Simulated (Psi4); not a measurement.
# C4H2 (1,3-butadiyne): B3LYP/6-31G(d) (Cartesian functions)

What is the energy change on altering one bond length of C4H2 (1,3-butadiyne) at B3LYP/6-31G* (Cartesian functions)? 

The results are computed with Psi4 1.11.

## Step 1: The system as given

C4H2 has 6 atoms, charge 0, and is taken as a singlet. As SMILES, `C#CC#C`. The shape is that of a PBE0-D4/def2-TZVP optimisation.

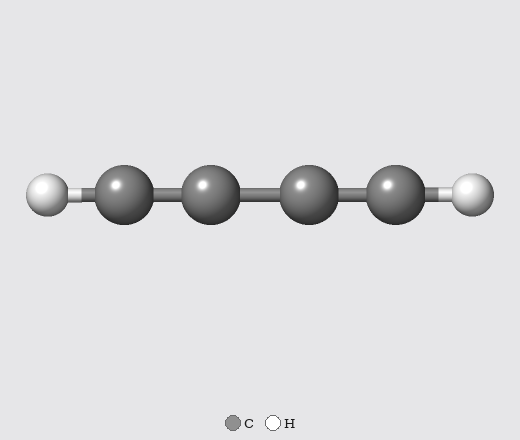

The structure, seen from a chosen angle (carbon grey, hydrogen white).

## Step 2: Energy and forces at B3LYP/6-31G(d) (Cartesian functions)

Input file job.json:

```json
{
 "schema_name": "qcschema_input",
 "schema_version": 1,
 "molecule": {
  "schema_name": "qcschema_molecule",
  "schema_version": 2,
  "symbols": ["C", "C", "C", "C", "H", "H"],
  "geometry": [2.68178593, -2.08283724, 1.0860256, 0.96937281, -0.75311255, 0.39253391, -0.96958068, 0.7527724, -0.39264729, -2.68180483, 2.08279944, -1.0860445, 4.19498413, -3.25775556, 1.6987882, -4.19475736, 3.25811461, -1.69865592],
  "molecular_charge": 0,
  "molecular_multiplicity": 1,
  "fix_symmetry": "c1",
  "fix_com": true,
  "fix_orientation": true
 },
 "driver": "gradient",
 "model": {
  "method": "b3lyp",
  "basis": "6-31G*"
 },
 "keywords": {
  "puream": false,
  "e_convergence": 1e-09,
  "d_convergence": 1e-08,
  "scf_type": "pk",
  "dft_radial_points": 99,
  "dft_spherical_points": 590,
  "scf_properties": ["MAYER_INDICES", "WIBERG_LOWDIN_INDICES", "MULLIKEN_CHARGES"]
 }
}
```

On the command line:

```
$ psi4 --qcschema job.json -n 1 --memory 2200MB
```

stdout, shortened:

```text
[...]
  Running in c1 symmetry.
[...]
  Nuclear repulsion =   77.394978195692659
[...]
  Multiplicity = 1
[...]
  Nalpha       = 13
  Nbeta        = 13
[...]
    Number of basis functions: 64
[...]
   @RKS iter   1:  -153.28049916538785   -4.73156e-01   9.15528e-03 DIIS/ADIIS
[...]
   @RKS iter  10:  -153.48138040586431   -4.26326e-13   2.61206e-09 DIIS
[...]
    Orbital Energies [Eh]
    ---------------------
    Doubly Occupied:
       1A    -10.212531     2A    -10.211905     3A    -10.205790
       4A    -10.205767     5A     -0.799953     6A     -0.742864
       7A     -0.628788     8A     -0.537460     9A     -0.512930
      10A     -0.351725    11A     -0.351725    12A     -0.258864
      13A     -0.258864
[...]
  @RKS Final Energy:  -153.48138040586431
   => Energetics <=
    Nuclear Repulsion Energy =             77.3949781956926586
    One-Electron Energy =                -358.2010992059701948
    Two-Electron Energy =                 145.3753514271909353
    DFT Exchange-Correlation Energy =     -18.0506108227777133
    Empirical Dispersion Energy =           0.0000000000000000
    VV10 Nonlocal Energy =                  0.0000000000000000
    Total Energy =                       -153.4813804058643143
[...]
 Multipole Moments:
 ------------------------------------------------------------------------------------
     Multipole            Electronic (a.u.)      Nuclear  (a.u.)        Total (a.u.)
 ------------------------------------------------------------------------------------
 L = 1.  Multiply by 2.5417464519 to convert [e a0] to [Debye]
 Dipole X            :          0.0011792           -0.0011338            0.0000454
 Dipole Y            :          0.0019812           -0.0019086            0.0000725
 Dipole Z            :          0.0006902           -0.0006614            0.0000288
 Magnitude           :                                                    0.0000903
[...]
  Mulliken Charges: (a.u.)
   Center  Symbol    Alpha    Beta     Spin     Total
       1     C     3.49788  3.49788  0.00000 -0.99576
       2     C     2.61631  2.61631  0.00000  0.76739
       3     C     2.61631  2.61631  0.00000  0.76737
       4     C     3.49787  3.49787  0.00000 -0.99574
       5     H     0.38581  0.38581  0.00000  0.22837
       6     H     0.38581  0.38581  0.00000  0.22837
   Total alpha = 13.00000, Total beta = 13.00000, Total charge = -0.00000
  Mayer Bond Indices:
[...]
  -Total Gradient:
     Atom            X                  Y                   Z
    ------   -----------------  -----------------  -----------------
       1       -0.010921109408     0.008481965789    -0.004420865088
       2        0.007677299109    -0.005964349221     0.003106176889
       3       -0.007674315088     0.005957569444    -0.003104988453
       4        0.010916999510    -0.008477770965     0.004418795351
       5       -0.001139145440     0.000886611962    -0.000461738996
       6        0.001140271350    -0.000884026954     0.000462620321
[...]
```

The result, in JSON:

```text
{
 "driver": "gradient",
 "model": {
  "method": "b3lyp",
  "basis": "6-31G*"
 },
 "success": true,
 "return_result": [-0.010921109408039809, 0.008481965788653623, -0.004420865088149456, 0.007677299109045466, -0.005964349221269538, 0.0031061768894340425, -0.007674315088127659, 0.0059575694441527105, -0.003104988453274171, 0.010916999509769099, -0.008477770964634979, 0.004418795351129934, -0.001139145440310546, 0.0008866119622741864, -0.00046173899626050785, 0.0011402713500308082, -0.0008840269536236622, 0.00046262032096834604],
 "properties": {
  "calcinfo_nbasis": 64,
  "calcinfo_nmo": 64,
  "calcinfo_nalpha": 13,
  "calcinfo_nbeta": 13,
  "calcinfo_natom": 6,
  "nuclear_repulsion_energy": 77.39497819569266,
  "return_energy": -153.48138040586431,
  "return_gradient": [-0.010921109408039809, 0.008481965788653623, -0.004420865088149456, 0.007677299109045466, -0.005964349221269538, 0.0031061768894340425, -0.007674315088127659, 0.0059575694441527105, -0.003104988453274171, 0.010916999509769099, -0.008477770964634979, 0.004418795351129934, -0.001139145440310546, 0.0008866119622741864, -0.00046173899626050785, 0.0011402713500308082, -0.0008840269536236622, 0.00046262032096834604],
  "scf_one_electron_energy": -358.2010992059702,
  "scf_two_electron_energy": 145.37535142719094,
  "scf_xc_energy": -18.050610822777713,
  "scf_dipole_moment": [4.5383175231616946e-05, 7.254756171626298e-05, 2.8752814707821983e-05],
  "scf_total_energy": -153.48138040586431,
  "scf_total_gradient": [-0.010921109408039809, 0.008481965788653623, -0.004420865088149456, 0.007677299109045466, -0.005964349221269538, 0.0031061768894340425, -0.007674315088127659, 0.0059575694441527105, -0.003104988453274171, 0.010916999509769099, -0.008477770964634979, 0.004418795351129934, -0.001139145440310546, 0.0008866119622741864, -0.00046173899626050785, 0.0011402713500308082, -0.0008840269536236622, 0.00046262032096834604],
  "scf_iterations": 10
 }
}
```

Wall time 7.2 s (1 thread of Intel Xeon 6975P-C (Granite Rapids), shared host); peak memory 0.76 GiB.

## Step 3: The distorted shape

Input file calc.py:

```python
import psi4

psi4.set_memory('2200 MB')
psi4.set_num_threads(1)
psi4.core.set_output_file('c4h2.out', False)

geom = psi4.geometry("""
0 1
C      1.726976    -1.341271     0.699359
C      0.820806    -0.637611     0.332379
C     -0.513080     0.398350    -0.207780
C     -1.419150     1.102170    -0.574710
H      2.527726    -1.963011     1.023619
H     -2.219770     1.724120    -0.898890
symmetry c1
""")

psi4.set_options({
    'basis': '6-31G*',
    'puream': False,
    'e_convergence': 1e-09,
    'd_convergence': 1e-08,
    'scf_type': 'pk',
    'dft_radial_points': 99,
    'dft_spherical_points': 590,
})

e_tot, wfn = psi4.gradient("b3lyp", molecule=geom, return_wfn=True)
psi4.oeprop(wfn, "QUADRUPOLE", "MAYER_INDICES", "LOWDIN_CHARGES", title="B3LYP")
print('gradient / Eh bohr^-1')
print(e_tot.np.round(6))
print(f'energy = {wfn.energy():.10f} Eh')
```

On the command line:

```
$ python calc.py
```

c4h2.out, shortened:

```text
[...]
  Running in c1 symmetry.
[...]
  Nuclear repulsion =   71.353988586249386
[...]
  Multiplicity = 1
[...]
  Nalpha       = 13
  Nbeta        = 13
[...]
    Number of basis functions: 64
[...]
   @RKS iter   1:  -153.19543644805643   -7.26345e-01   9.83382e-03 ADIIS/DIIS
[...]
   @RKS iter  10:  -153.40725839416504   -8.52651e-13   6.63366e-09 DIIS
[...]
  @RKS Final Energy:  -153.40725839416504
   => Energetics <=
    Nuclear Repulsion Energy =             71.3539885862493861
    One-Electron Energy =                -346.1093324838350327
    Two-Electron Energy =                 139.2702063038606184
    DFT Exchange-Correlation Energy =     -17.9221208004400090
    Empirical Dispersion Energy =           0.0000000000000000
    VV10 Nonlocal Energy =                  0.0000000000000000
    Total Energy =                       -153.4072583941650407
[...]
  -Total Gradient:
     Atom            X                  Y                   Z
    ------   -----------------  -----------------  -----------------
       1       -0.000001099588     0.000000706548     0.002977947891
       2       -0.000011223606    -0.000006198837     0.136201928781
       3        0.000009299755     0.000005814146    -0.136195393432
       4       -0.000000160235    -0.000001537476    -0.002984079034
       5        0.000001870149     0.000000115744    -0.001910544278
       6        0.000001313269     0.000001099809     0.001910140072
[...]
 Multipole Moments:
 ------------------------------------------------------------------------------------
     Multipole            Electronic (a.u.)      Nuclear  (a.u.)        Total (a.u.)
 ------------------------------------------------------------------------------------
 L = 1.  Multiply by 2.5417464519 to convert [e a0] to [Debye]
 Dipole X            :         -0.0002091            0.0003054            0.0000963
 Dipole Y            :         -0.0000669            0.0000998            0.0000329
 Dipole Z            :          0.0000018           -0.0000018            0.0000000
 Magnitude           :                                                    0.0001017
 L = 2.  Multiply by 1.3450342976 to convert [e a0^2] to [Debye ang]
 Quadrupole XX       :        -17.9443038            0.0000021          -17.9443017
 Quadrupole XY       :         -0.0000008            0.0000008            0.0000001
[...]
```

Standard output:

```text
gradient / Eh bohr^-1
[[-1.00000e-06  1.00000e-06  2.97800e-03]
 [-1.10000e-05 -6.00000e-06  1.36202e-01]
 [ 9.00000e-06  6.00000e-06 -1.36195e-01]
 [-0.00000e+00 -2.00000e-06 -2.98400e-03]
 [ 2.00000e-06  0.00000e+00 -1.91100e-03]
 [ 1.00000e-06  1.00000e-06  1.91000e-03]]
energy = -153.4072583942 Eh
```

It took 7.2 s on 1 thread of Intel Xeon 6975P-C (Granite Rapids), shared host; peak memory 0.74 GiB.

## Step 4: Summary of results

Level: B3LYP/6-31G* (Cartesian functions).

| quantity | value |
| --- | --- |
| first shape: total energy | -153.48138 Eh |
| first shape: dipole moment | 0.00 D |
| first shape: HOMO energy | -7.04 eV |
| first shape: LUMO energy | -0.50 eV |
| first shape: HOMO–LUMO gap | 6.54 eV |
| first shape: largest force on an atom | 0.747 eV/Å |
| distorted shape: total energy | -153.40726 Eh |
| distorted shape: dipole moment | 0.00 D |
| distorted shape: HOMO energy | -7.65 eV |
| distorted shape: LUMO energy | -0.02 eV |
| distorted shape: HOMO–LUMO gap | 7.63 eV |
| distorted shape: largest force on an atom | 7.004 eV/Å |
| energy change with the C2–C3 bond stretched from 1.364 to 1.773 Å | 2.017 eV |

In words: With the C2–C3 bond stretched from 1.364 to 1.773 Å the energy rises by 2.02 eV (47 kcal/mol). The first shape isn't relaxed at this level, so the change isn't measured from a minimum. The largest force (first shape) is 0.75 eV/Å: the shape isn't a stationary point for this species at this level.
